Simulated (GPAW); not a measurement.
# H2 in line between two Cu chains: current against bias, fitted and tested on a withheld row

System: H2 in line between two Cu chains, 12 Cu and 2 H in the cell. Cell as run: a = 9.000, b = 9.000, c = 28.916 Å, angles 90.0, 90.0, 90.0°, 14 atoms. From the study “H2 in line between two Cu chains: relaxation, then transmission at several levels”.

Method: GPAW LCAO, PAW setups; relaxation of the junction within the symmetry of its start, lead ends held; GPAW LCAO, PAW setups; Landauer transmission from Green's functions with principal layers (ASE), zero bias (GPAW 26.7.0). Settings shared by all rows: DZP basis, PBE, grid spacing 0.2 Å, smearing width 0.1 eV, energies (-2, 2, 0.025) eV, broadening 0.0001 eV, 1×1×3 SCF mesh, 16 k-points along the leads, period 6.9 Å, temperature 300 K. The leads kept an estimated spacing and the cell its length, so the junction may be under some tension or compression. The geometry comes from the orbital basis, which tends to overbind, and kept the symmetry of the start, so a structure of lower symmetry may lie lower. The currents use the zero-bias T(E) throughout, which holds only while the bias is small against the distance to the nearest feature.

Current through one cell, from the zero-bias transmission. not self-consistent under bias; the bias window is split evenly.

Computed values, one withheld:

```csv
bias (V),current (μA)
0.1,5.2
0.2,10.3
0.5,27.0
1,60.8
1.5,?
2,130.2
```

Fit the rows given and predict the current at bias = 1.5 V.

**Law.** With a transmission fixed at zero bias and a window split evenly, the current is odd in the bias: the first term is the conductance and the next ones follow the change of the transmission across the window. In symbols, I = c1 V + c3 V³ + c5 V⁵, with current in μA.

**Fit.** Least squares on 5 rows gives c1 = 51.221, c3 = 11.615 and c5 = -2.0363.

```csv
bias (V),computed,fit,computed − fit
0.1,5.2,5.13,0.07
0.2,10.3,10.34,-0.04
0.5,27.0,27.00,0.00
1,60.8,60.80,0.00
2,130.2,130.20,0.00
```

In this fit the linear term is a conductance of 0.661 G₀ (G₀ = 77.48 μS).

**Prediction.** At bias = 1.5 V the law predicts 100.57 μA. The computed value is 95.6 μA, 4.97 below the prediction (4.9 % of it). The row lies between fitted rows, so this is an interpolation. The miss is 150 times the rms residual of the fit, 0.03.

So the prediction fails: the law follows the fitted rows but not this one.

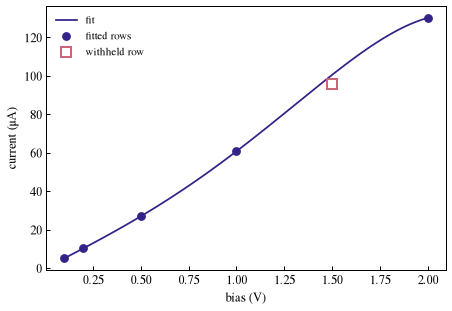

The rows, the fitted law and the withheld row.

The run (GPAW, transmission, PBE, LCAO, Cu6H, 14 atoms, k-mesh 1×1×3, basis dzp, transverse mesh 1×1) took 43 s on 1 thread of Arm Neoverse V1, shared host.

[Logs are printed without paths, hosts, clocks, repeated set-up lines and the standing remarks that a program may print on its own settings, such as how far it seeks lower states.]

[Hosts, paths, dates, database ids (printed as entryN), source tags and the programs' standing remarks are cut or masked in the printed files.]
